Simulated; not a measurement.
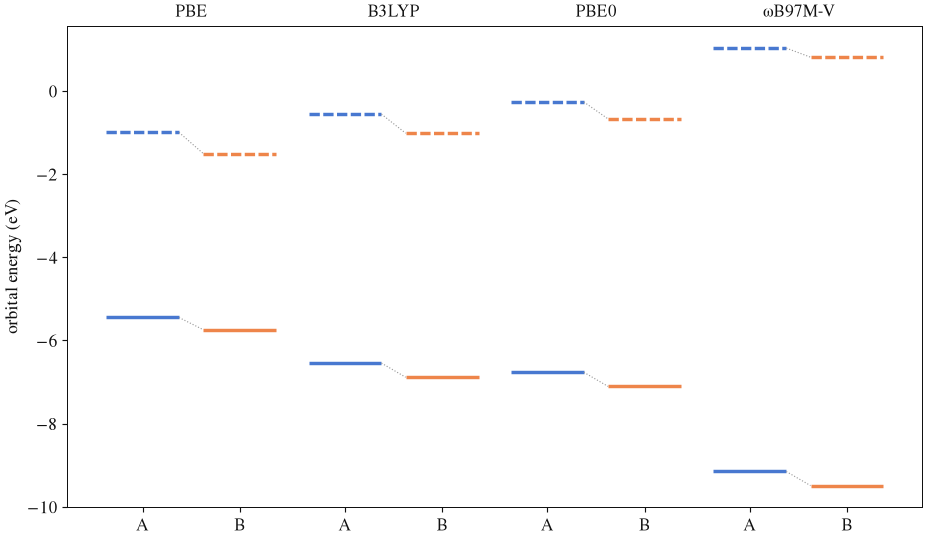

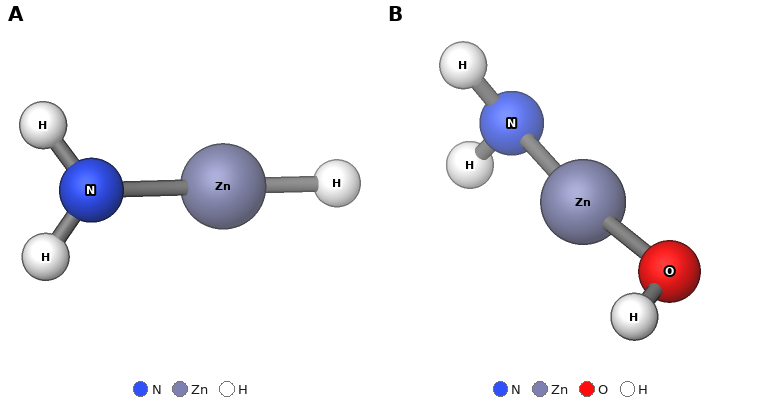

One change: A, ZnNH₃ (SMILES [NH2][ZnH]), becomes B, ZnNH₃O (SMILES [NH2][Zn][OH]). H on Zn is replaced by OH. HOMO (solid) and LUMO (dashed) computed in def2-TZVPP at PBE0-D4/def2-TZVP geometries, both minima by their frequencies, gas phase. Empty levels above zero depend strongly on the basis.

> What does the change do to HOMO and LUMO?

PBE: the HOMO falls by 0.29 eV, the LUMO falls by 0.51 eV, and the separation goes from 4.45 to 4.24 eV. B3LYP: the HOMO falls by 0.34 eV, the LUMO falls by 0.46 eV, and the separation goes from 5.99 to 5.87 eV. PBE0: the HOMO falls by 0.34 eV, the LUMO falls by 0.41 eV, and the separation goes from 6.50 to 6.43 eV. ωB97M-V: the HOMO falls by 0.34 eV, the LUMO falls by 0.22 eV, and the separation goes from 10.18 to 10.30 eV.

> Do the functionals agree on the effect?

They agree on the direction for both levels; the HOMO shift lies between −0.34 and −0.29 eV and the LUMO shift between −0.51 and −0.22 eV, while the separations themselves differ by up to 6.1 eV between functionals.
